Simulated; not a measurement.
# HfC5: a closer look at a trial structure

Aim: for this structure of HfC5, see whether it has a gap, which orbitals make up the states near it and how charge is shared.

Method: DFT PBE, scalar-relativistic, plane waves, PAW.

## (1) The structure to begin with

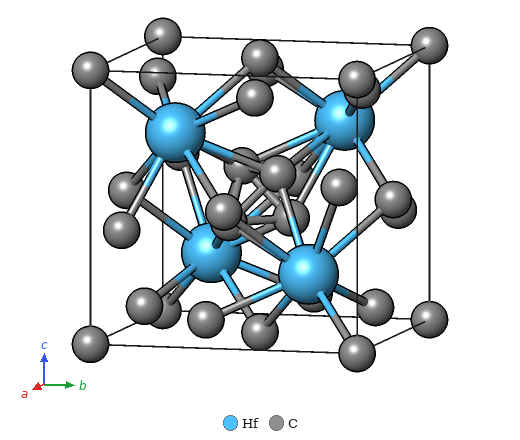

Start, viewed slightly off an axis; hafnium blue, carbon grey. Atoms on the faces are drawn again on the opposite ones. The cell drawn here is the conventional one.

As a file:

```
CELL_PARAMETERS angstrom
0.00000 3.05717 3.05717
3.05717 0.00000 3.05717
3.05717 3.05717 0.00000
ATOMIC_POSITIONS crystal
Hf 0.75000 0.75000 0.75000
C 0.00000 0.00000 0.00000
C 0.77549 0.40817 0.40817
C 0.40817 0.77549 0.40817
C 0.40817 0.40817 0.77549
C 0.40817 0.40817 0.40817
```

The cell was relaxed beforehand at this level, from a generated guess; it is a trial structure. At a tolerance of 0.05 Å it has space group F-43m (No. 216); it has 9.52 Å³/atom, an uncorrected energy of +2.29 eV/atom over the elements.

## (2) Electronic structure at the relaxed geometry

input.yaml

```yaml
crystal:
  lattice:
    - [0.0, 3.057167572, 3.057167572]
    - [3.057167572, 0.0, 3.057167572]
    - [3.057167572, 3.057167572, 0.0]
  atoms:
    - { symbol: Hf, position: [0.75, 0.75, 0.75] }
    - { symbol: C, position: [0.0, 0.0, 0.0] }
    - { symbol: C, position: [0.775490751, 0.4081697497, 0.4081697497] }
    - { symbol: C, position: [0.4081697497, 0.775490751, 0.4081697497] }
    - { symbol: C, position: [0.4081697497, 0.4081697497, 0.775490751] }
    - { symbol: C, position: [0.4081697497, 0.4081697497, 0.4081697497] }
basis:
  ecutwfc: 420
kpoints:
  mp_grid: { grid: [10, 10, 10] }
  band_path:
    path:
      - [[0.0, 0.0, 0.0], [-0.5, -0.5, 0.0], [-0.375, -0.375, 0.25]]
      - [[-0.375, 0.0, 0.375], [0.0, 0.0, 0.0], [0.0, 0.0, 0.5], [-0.5, -0.25, 0.25], [-0.5, -0.5, 0.0]]
    npoints: 14
hamiltonian:
  xc: pbe
scf:
  occupations: { method: gaussian, width: 0.1 }
  n_extra_bands: 15
output:
  forces: true
  stress: true
  eigenvalues: true
  populations: true
  dos: { projected: true, de: 0.02, nscf_kmesh: { grid: [12, 12, 12] } }
  bader: true
  write_density: true
  write_potential: true
  elf: true
  volumetric_format: npy
```

On the command line:

```
$ dft run input.yaml --threads 1 --pin off --max-ram 2560MiB --backend cpu --events-out ev --progress --plain --runs-dir out
```

Log:

```text
Warning: RAYON_NUM_THREADS=1 ignored (pool sized by the plan → 1); use --threads N
scf.n_extra_bands = 15 over 23 filled bands (N_el = 46.0): the run solves 38 bands
Engine: dft, x86_64-unknown-linux-gnu
Pseudopotentials: kind: paw
Pseudopotential: Hf, paw, valence charge 26, recommended cutoff 420 eV (normal), Hf.paw
Pseudopotential: C, paw, valence charge 4, recommended cutoff 420 eV (normal), C.paw
Functional definition: PBE
  parameter kappa = 0.804
  parameter beta = 0.06672455060314922
  exchange = pbe_x(kappa = kappa, mu = beta*pi^2/3)
  correlation = pbe_c(beta = beta)
Crystal: 6 atoms, lattice volume = 57.146 Å³
Basis set: ecut = 420 eV, 1139 PW (Γ), exchange–correlation on 60×60×60 points (8 copies of the dense FFT grid, shifted against one another)
Bands: 38, of which v1, the nominal top of the filled ones, is band 23 counted from 1 (22 counted from 0)
Symmetry: 24 space group operations
Space group: F-43m (ITA 216), of the structure as read, at distance tolerance 3.9e-5 Å
k-points: 47 of 1000 (time reversal used)
Non-local potential: Hf, projectors of the file, l = 0: 3, l = 1: 2, l = 2: 2, l = 3: 3
Non-local potential: C, projectors of the file, l = 0: 2, l = 1: 2, l = 2: 1
PAW form: soft (Blöchl's): semilocal exchange-correlation on the pseudo side does not see the compensation charge
PAW one-centre angular grid: Hf, 590 points (default); XC on 64 Gauss nodes
PAW one-centre angular grid: C, 110 points (default); XC on 64 Gauss nodes
Initial density: superposition of atomic densities (neutral atoms: chi_scale 0, normalization atom), corrected by the library's trained network
Initial wavefunctions: pseudopotential atomic-orbital guess
Functional: x = pbe(κ = 0.804, μ = 0.2195149727645171), c = pbe(β = 0.06672455060314922)
SCF iter   1: F=—  HF=-16962.387317 eV  |F-HF|=—  |Δ(HF+E_count)|=         —  Δρ=1.71e-2  dr2=2.90e-1  ethr=1.77e-3  ⟨swp⟩=5.0  Hψ=6812  notcnv=0  defer=165
preconditioner: auto → Kerker (q_TF=auto, 2.631 Å⁻¹)  [metal: Δε(μ)=0.072 eV  Ē_g=18.472 eV  σ=0.100 eV  W_gap=0.37  n_scr=14 (ndim 8)  ℏωp=32.6 eV  f_vac=0.000  D(μ)=2.27/eV (n_scr^D=14)]
SCF iter   2: F=—  HF=-16962.352326 eV  |F-HF|=—  |Δ(HF+E_count)|=   3.50e-2  Δρ=9.94e-3  dr2=1.09e-1  ethr=6.30e-4  ⟨swp⟩=1.0  Hψ=2162  notcnv=0  defer=176
SCF iter   3: F=—  HF=-16962.332919 eV  |F-HF|=—  |Δ(HF+E_count)|=   1.94e-2  Δρ=1.86e-3  dr2=2.29e-3  ethr=2.38e-4  ⟨swp⟩=2.5  Hψ=2252  notcnv=0  defer=176
SCF iter   4: F=—  HF=-16962.331714 eV  |F-HF|=—  |Δ(HF+E_count)|=   1.20e-3  Δρ=1.23e-3  dr2=5.94e-4  ethr=4.99e-6  ⟨swp⟩=2.3  Hψ=2434  notcnv=0  defer=176
SCF iter   5: F=—  HF=-16962.331574 eV  |F-HF|=—  |Δ(HF+E_count)|=   1.40e-4  Δρ=4.11e-4  dr2=9.92e-5  ethr=1.29e-6  ⟨swp⟩=2.0  Hψ=1841  notcnv=0  defer=176
SCF iter   6: F=—  HF=-16962.331566 eV  |F-HF|=—  |Δ(HF+E_count)|=   8.58e-6  Δρ=8.52e-5  dr2=4.90e-6  ethr=2.16e-7  ⟨swp⟩=2.1  Hψ=2385  notcnv=0  defer=242
SCF iter   7: F=—  HF=-16962.331565 eV  |F-HF|=—  |Δ(HF+E_count)|=   3.89e-7  Δρ=2.07e-5  dr2=4.68e-7  ethr=1.06e-8  ⟨swp⟩=2.7  Hψ=2572  notcnv=0  defer=242
SCF iter   8: F=-16962.331565 eV  HF=-16962.331565 eV  |F-HF|=1.47e-8  |Δ(HF+E_count)|=   3.20e-9  Δρ=4.45e-6  dr2=1.09e-8  ethr=2.17e-10  ⟨swp⟩=13.6  Hψ=11600  notcnv=0
SCF 1 converged in 8 iterations: F = -16962.331565 eV  dr2 = 1.09e-8
  Residual-converged pass: ⟨swp⟩=1.0  Hψ=1975  notcnv=0  max |occ|·‖R‖ = 7.0e-9 eV (tolerance 1.0e-8 eV)  dr2=1.09e-8  dr2_onsite=4.59e-8  max |Δocc| = 5.8e-11
NSCF: frozen V_eff on 86 k-points
NSCF: frozen V_eff on 72 k-points
SCF converged after 8 iterations
Free energy (F): -16962.331565 eV
Harris-Foulkes:  -16962.331565 eV  (|F-HF|=1.47e-8)
Internal energy: -16962.320155 eV  (E = F + TS)
E sigma→0 (E₀):  -16962.325860 eV
Entropy (-TS):   -0.011411 eV (-1.902 meV/atom)
Fermi energy:    13.752563 eV
--- Per-component energies (eV) ---
  E_band       = -22.661409
  E_kinetic    = 841.109704
  E_local      = -6463.532435  (includes V_loc(G=0)·N_el)
  E_nonlocal   = -1105.204876
  E_hartree    = 2929.466537
  E_xc         = -534.743660
  E_vxc        = -556.737418  (∫ρ·V_xc dr)
  E_paw        = -7415.714395  (= ΣΔE_a)
  E_vpaw       = 1402.772071  (= ΣTr[D̂ρ^β])
  E_aug_tail   = 0.000021  (compensation charges beyond the density's cutoff)
  E_ewald      = -5213.701052
  E_smearing   = -0.011411  (= −TS)
  E_closure    = 0.000000  (closes the sum)
  Σ components = -16962.331565   (vs F -16962.331565, Δ=0.00e0)
--- Forces (eV/Å), atoms counted from 1 ---
  atom   1  Hf     0.00000000    -0.00000000    -0.00000000
  atom   2  C     -0.00000000     0.00000000     0.00000000
  atom   3  C     -0.00131977     0.00131977     0.00131977
  atom   4  C      0.00131977    -0.00131977     0.00131977
  atom   5  C      0.00131977     0.00131977    -0.00131977
  atom   6  C     -0.00131977    -0.00131977    -0.00131977
  max |Σ_I F_I| component: 1.26e-15 eV/Å
--- Stress (GPa, compression-positive) ---
        0.012894       0.000000       0.000000
        0.000000       0.012894      -0.000000
        0.000000      -0.000000       0.012894
  P = ⅓ Tr σ = 0.0129 GPa (0.129 kbar)
--- Band table (eV; the first three rows and the last of 47) ---
  k-point 0: bands = ["-48.9154", "-17.5621", "-17.5621", "-17.5621", "-7.1822", "1.1041", "1.1105", "1.1105", "1.1105", "1.1328", "1.1328", "1.1328", "2.9859", "3.7217", "3.7217", "3.7217", "9.2748", "9.5151", "9.5151", "10.8438", "10.8438", "10.8438", "12.9290", "12.9290", "12.9290", "19.2699", "19.2699", "19.5381", "19.5381", "19.5381", "20.9416", "20.9416", "20.9416", "21.4988", "23.7648", "23.7648", "23.7648", "29.6674"]
  k-point 1: bands = ["-48.9153", "-17.5688", "-17.5630", "-17.5630", "-7.1537", "1.1061", "1.1109", "1.1109", "1.1109", "1.1316", "1.1316", "1.1328", "2.5757", "3.7400", "3.7400", "4.2402", "8.9943", "9.3327", "9.3327", "10.9263", "11.0530", "11.0530", "13.0084", "13.0552", "13.0552", "18.8443", "18.8443", "19.4628", "19.4743", "19.4743", "20.9552", "21.1388", "21.1388", "21.6845", "23.5707", "23.8399", "23.8399", "29.3250"]
  k-point 2: bands = ["-48.9151", "-17.5865", "-17.5654", "-17.5654", "-7.0796", "1.1053", "1.1117", "1.1117", "1.1174", "1.1291", "1.1291", "1.1330", "2.0933", "3.7853", "3.7853", "4.9938", "8.4537", "9.0434", "9.0434", "10.8272", "11.3593", "11.3593", "13.4579", "13.4579", "13.5142", "18.0142", "18.0142", "19.0485", "19.4264", "19.4264", "20.9890", "21.1700", "21.1700", "21.5997", "23.8168", "24.1067", "24.1067", "28.7960"]
  k-point 46: bands = ["-48.9144", "-17.6232", "-17.5967", "-17.5853", "-6.7970", "1.0766", "1.1092", "1.1207", "1.1229", "1.1249", "1.1259", "1.1345", "2.6787", "2.9604", "3.1352", "4.8184", "8.6690", "9.1002", "10.7152", "11.3003", "11.7943", "12.9679", "13.1795", "13.3904", "14.7085", "15.5588", "16.5421", "17.8555", "18.2022", "18.4188", "19.8460", "19.9763", "21.0018", "22.2996", "23.8649", "24.2386", "26.5693", "28.1546"]
--- Löwdin populations: 6 sites ---
  site symbol       q [e]
     0     Hf     25.0603
     1      C      4.2349
     2      C      4.1225
     3      C      4.1225
     4      C      4.1225
     5      C      4.1225
  spilling = 0.004669 (of n_electrons = 46.000000)
--- Bader charges: 6 sites ---
  site symbol  charge [e]  shift [e]
     0     Hf      2.1722     0.0007
     1      C     -0.4733     0.0001
     2      C     -0.4247     0.0002
     3      C     -0.4247     0.0002
     4      C     -0.4247     0.0002
     5      C     -0.4247     0.0002
  estimated error of the sums over rays = 3.6e-4 e
```

It took 79 s on 1 thread of AMD EPYC 7R43 (Zen 3), shared host; peak memory 0.44 GiB.

Per atom:

```tsv
atom	Löwdin electrons	Bader charge (e)	Bader volume (Å³)
Hf1	25.06	+2.17	11.2
C2	4.23	-0.47	11.4
C3	4.12	-0.42	8.6
C4	4.12	-0.42	8.6
C5	4.12	-0.42	8.6
C6	4.12	-0.42	8.6
```

The Löwdin counts miss 0.21 of the 46 electrons, which the atomic orbitals do not span, so they are no charges.

From bands.tsv, the levels nearest the Fermi level at the path's corners, in eV from the Fermi level:

```tsv
point	band 21	band 22	band 23	band 24	band 25	band 26	band 27	band 28
Γ	-2.91	-2.91	-0.82	-0.82	-0.82	5.52	5.52	5.79
X	-2.03	-1.66	-0.14	0.02	0.02	0.10	3.82	4.21
U	-1.69	-1.50	0.01	0.20	0.51	1.54	2.95	4.04
K	-1.69	-1.50	0.01	0.20	0.51	1.54	2.95	4.04
Γ	-2.91	-2.91	-0.82	-0.82	-0.82	5.52	5.52	5.79
L	-2.28	-2.24	0.78	1.27	1.27	2.73	2.73	3.87
W	-1.98	-0.72	-0.52	-0.45	1.04	2.23	2.41	4.07
X	-2.03	-1.66	-0.14	0.02	0.02	0.10	3.82	4.21
```

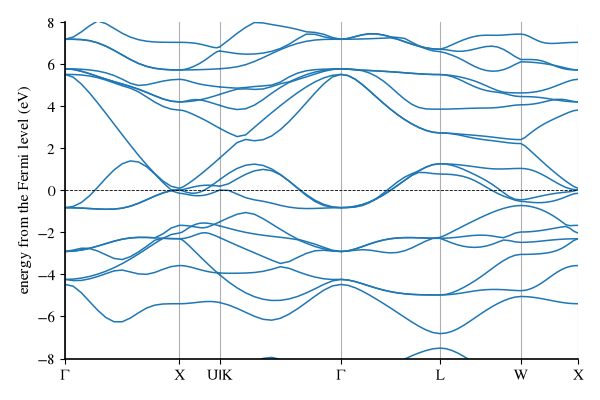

Bands along the path. Deeper bands lie below the window drawn.

States per cell in windows of 1 eV, from dos.tsv and pdos.tsv (zero at the Fermi level):

| from | to | total | Hf 5d | C 2s | C 2p |
| --- | --- | --- | --- | --- | --- |
| -8 | -7 | 0.23 | 0.02 | 0.15 | 0.05 |
| -7 | -6 | 0.72 | 0.07 | 0.11 | 0.50 |
| -6 | -5 | 1.43 | 0.19 | 0.16 | 1.03 |
| -5 | -4 | 2.49 | 0.43 | 0.25 | 1.74 |
| -4 | -3 | 1.89 | 0.29 | 0.28 | 1.26 |
| -3 | -2 | 3.59 | 0.43 | 0.84 | 2.25 |
| -2 | -1 | 1.76 | 0.23 | 0.42 | 1.07 |
| -1 | 0 | 2.11 | 0.33 | 0.30 | 1.44 |
| 0 | 1 | 2.96 | 0.44 | 0.31 | 2.15 |
| 1 | 2 | 1.61 | 0.34 | 0.11 | 1.13 |
| 2 | 3 | 1.82 | 0.65 | 0.16 | 0.96 |
| 3 | 4 | 1.63 | 0.74 | 0.15 | 0.66 |
| 4 | 5 | 3.63 | 2.00 | 0.28 | 1.19 |
| 5 | 6 | 3.48 | 1.52 | 0.18 | 1.53 |

Below -8 eV lie 32 or so more states.

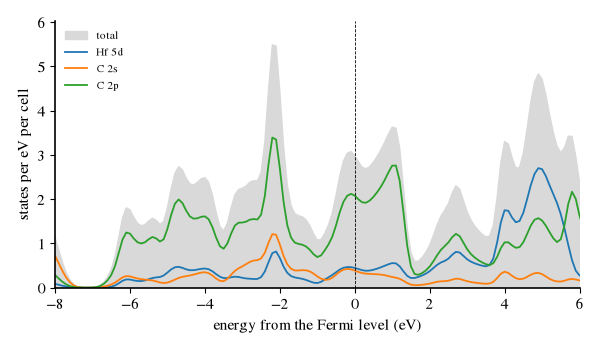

Total and projected density of states, smoothed over about 0.40 eV.

Axes a, b and c in the maps are those of this run's conventional cell (a, b, c = 6.114, 6.114, 6.114 Å).

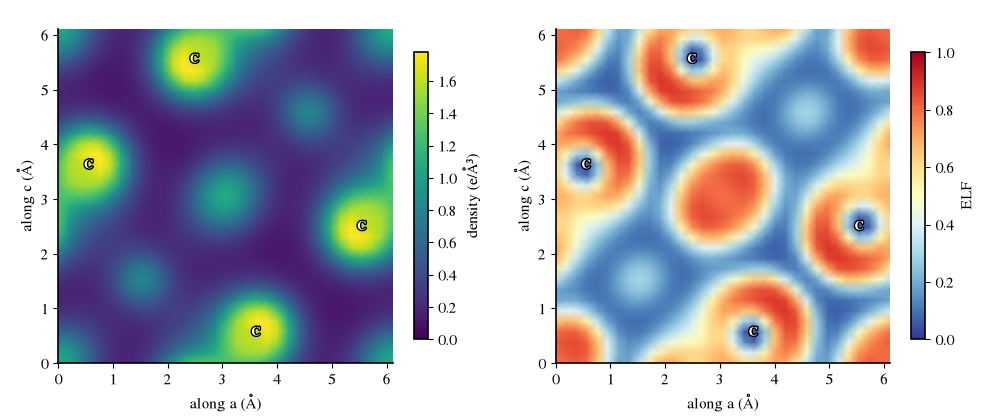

Density (left) and ELF (right) in a lattice plane of the grid's cell (edges 6.11 and 6.11 Å, at 0.092 of the third edge), which holds C. Only atoms in the plane are labelled. Both are smooth fields of the valence electrons: close to the nuclei they are not physical.

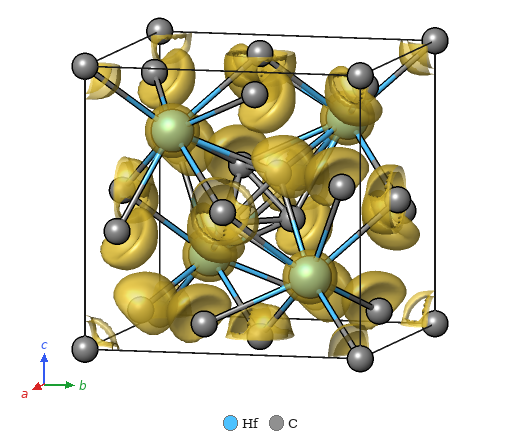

Surface of ELF = 0.81, drawn in one cell.

The highest ELF values outside the cores: 0.90 beside C, off the lines to its neighbours, 0.7 Å from C; 0.87 in the shell around C, 0.7 Å from C; 0.76 on the C–C line, 0.8 Å from C.

## (3) A run with other settings

input.yaml

```yaml
crystal:
  lattice:
    - [0.0, 3.057167572, 3.057167572]
    - [3.057167572, 0.0, 3.057167572]
    - [3.057167572, 3.057167572, 0.0]
  atoms:
    - { symbol: Hf, position: [0.75, 0.75, 0.75] }
    - { symbol: C, position: [0.0, 0.0, 0.0] }
    - { symbol: C, position: [0.775490751, 0.4081697497, 0.4081697497] }
    - { symbol: C, position: [0.4081697497, 0.775490751, 0.4081697497] }
    - { symbol: C, position: [0.4081697497, 0.4081697497, 0.775490751] }
    - { symbol: C, position: [0.4081697497, 0.4081697497, 0.4081697497] }
basis:
  ecutwfc: 420
kpoints:
  mp_grid: { grid: [10, 10, 10] }
hamiltonian:
  xc: pbe
scf:
  max_iter: 80
output:
  forces: true
  eigenvalues: true
  stress: true
```

On the command line:

```
$ dft run input.yaml --threads 1 --pin off --max-ram 2560MiB --backend cpu --events-out ev --progress --plain --runs-dir out
```

Log:

```text
Error: YAML parse error: `scf.occupations.method` is required: fixed only where the cell keeps a band gap throughout the run, explicit beside scf.occupations.values (under evaluate: without them), else a smearing such as fermi_dirac (scf.occupations.width is optional; its entry in the input reference gives the default)
```

Run time: 0.07 s. Hardware: 1 thread of AMD EPYC 7R43 (Zen 3), shared host; peak memory 0.028 GiB.

## (4) Why it ended so

Nothing was computed: the input was turned down at the start. It says: «`scf.occupations.method` is required: fixed only where the cell keeps a band gap throughout the run, explicit beside scf.occupations.values (under evaluate: without them) ...»

In the input, scf.occupations.method is missing; scf.occupations.width is missing. A block that this kind of run needs isn't there.

The cure: set scf.occupations.method to gaussian and scf.occupations.width to 0.1.

## (5) Outcome

| quantity | value |
| --- | --- |
| gap | none (metal) |
| states at the Fermi level | 3.13 per eV per cell |
| Bader charges | Hf +2.17, C -0.47 to -0.42 e |

In words: There is no gap at this level. Of the projected weight within 0.25 eV of the Fermi level, the largest part is C 2p (70 %). Charge transfer between the atoms is strong (Bader charges up to 2.2 e). Spin-orbit coupling is left out, which matters for the bands of Hf.
